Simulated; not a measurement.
SiPH5 (SMILES [SiH3]P): methods side by side

The species is SiPH5 (7 atoms), meant as a singlet with charge 0. As SMILES, `[SiH3]P`. The coordinates come from a GFN2-xTB relaxation.

```xyz
7

Si   -0.6408   -0.3615   -0.3959
P     1.0613   -0.0091    1.0077
H    -1.8255   -0.6029    0.4263
H    -0.2989   -1.5443   -1.1846
H    -0.8905    0.7689   -1.2937
H     0.6647    1.2602    1.3871
H     1.9298    0.4888    0.0531
```

Each level gives the electronic atomisation energy (eV). The values are calculated. Electronic energies at fixed atoms, without zero-point motion or spin-orbit coupling.

```csv
level,kind,program,value (eV),less FCI/STO-3G,CPU time (all runs)
HF/STO-3G,Hartree–Fock,unnamed code,20.59,-2.67,0.38 s
BLYP/STO-3G,GGA,unnamed code,27.14,+3.88,2.5 s
revPBE/STO-3G,GGA,unnamed code,26.66,+3.40,2.5 s
r2SCAN/STO-3G,meta-GGA,unnamed code,26.83,+3.57,6.8 s
RPA@PBE/STO-3G,RPA,unnamed code,23.36,+0.10,3.4 s
BCCD(T)/STO-3G,coupled cluster or CI,unnamed code,23.26,0.00,0.42 s
CCSDTQ/STO-3G,coupled cluster or CI,unnamed code,23.26,0.00,5.8 s
FCI/STO-3G,exact in the basis,unnamed code,23.26,0.00,14 s
```

FCI/STO-3G is exact within its basis and frozen core, so for wave-function methods in that basis the difference is their error; functionals converge differently with the basis, so for them it is only a difference. The values span 20.59 to 27.14 eV. All rows use very small basis sets, so none should be taken for the real molecule's value. In so small a basis fixed costs decide the times, and correlated methods can beat functionals. CPU times are rough (shared hosts).

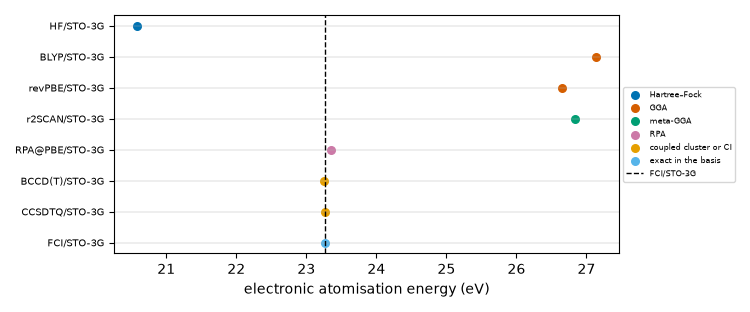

The values of the table, level by level.

Hardware used for the timed runs behind this: one thread of Arm Neoverse V1. The machines were shared with other jobs. The program was a development build.
